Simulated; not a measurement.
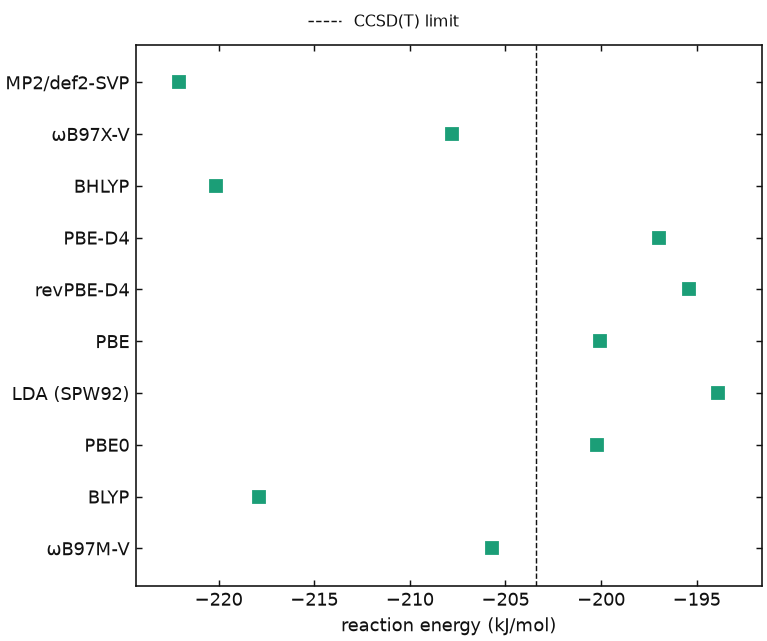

Electronic reaction energy of CH₆AlBO ([CH3][AlH][BH]O) + HF (F) → AlBH₃OF (O[BH][AlH][F]) + CH₄ (C) (SMILES in brackets) at several levels (functionals in def2-TZVPP unless a basis is named), isolated molecules at PBE0-D4 triple-zeta geometries, minima by their frequencies, no zero-point or thermal terms. The line is frozen-core CCSD(T) at the basis limit (MP2 extrapolated from triple and quadruple zeta, plus CCSD(T) less MP2 in a smaller set). No dispersion term is added to BHLYP, PBE, PBE0 and BLYP. The distance of MP2/def2-SVP to the limit includes basis error.

What range do the values span, the line included?

Answer. From −222.1 kJ/mol (MP2/def2-SVP) to −193.9 kJ/mol (LDA (SPW92)).

Which level comes closest to the line (CCSD(T) limit), and which misses most?

Answer. Closest ωB97M-V (−205.7 kJ/mol), against −203.4 kJ/mol; farthest MP2/def2-SVP (−222.1 kJ/mol).

Known limits of this run: one conformer of each flexible molecule.
